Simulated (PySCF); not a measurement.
Input

```
{"job": {"kind": "epr", "basis": "pcH-1"}, "charge": 0, "multiplicity": 2}
O      0.410397     1.922265    -0.869672
C     -0.200543     0.965871    -0.485988
O     -1.558003     0.909910    -0.612889
C     -2.253308    -0.123600     0.005687
O     -1.620833    -1.387835    -0.160840
C     -0.329440    -1.318430     0.026973
C      0.439403    -0.241566     0.071304
Si     2.293773    -0.144165     0.376184
F      3.043215    -0.427751    -1.015918
H     -2.353559     0.077300     1.087334
H     -3.236467    -0.183566    -0.468381
H      2.684887    -1.240978     1.246798
H      2.676089     1.193030     0.781679
```

Command:

```sh
OMP_NUM_THREADS=1 python probes_run.py task.json out
```

Geometry: GFN2-xTB.

Method: UKS B3LYP, pcH-1 on C F H O Si, non-relativistic, mean-field spin-orbit, GIAO (PySCF 2.14.0, density-fitted response routines).

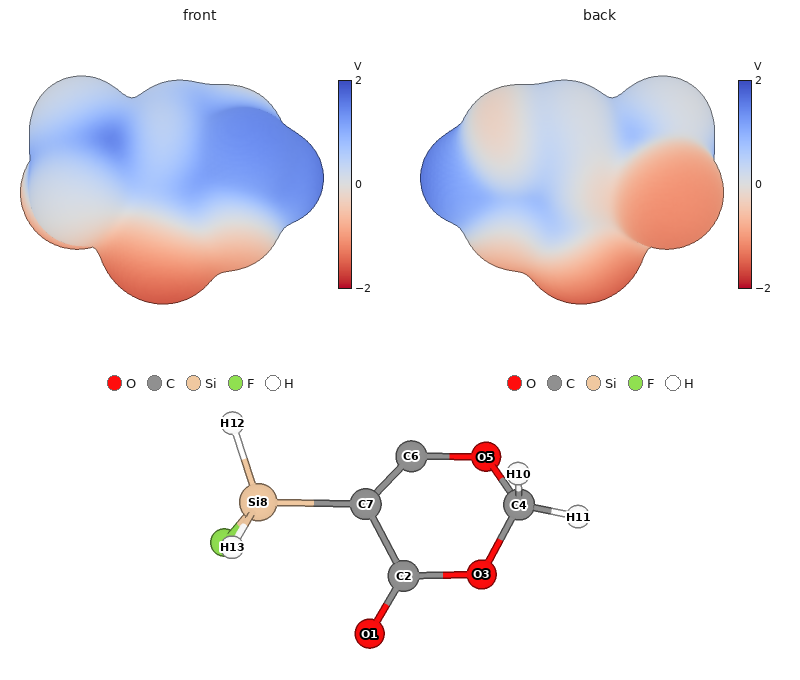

C₄H₄FO₃Si (SMILES O=C1OCO[C]=C1[SiH2]F) (doublet). The molecular electrostatic potential painted on the density surface at 0.001 e/bohr³, seen from the front and from behind; red is negative and blue positive. The bare structure is drawn below in the same view.

> Where is the surface potential most negative and most positive?

The most negative region (about −1.5 V) lies over O1, the most positive (about +1.5 V) over H11. O1 is a likely acceptor of a hydrogen bond.

Run time: the PySCF run behind this (13 atoms in its input) took 87 s on one thread of Arm Neoverse V2, with a peak memory of 0.96 GiB. The host was shared with other jobs, which can slow a run.
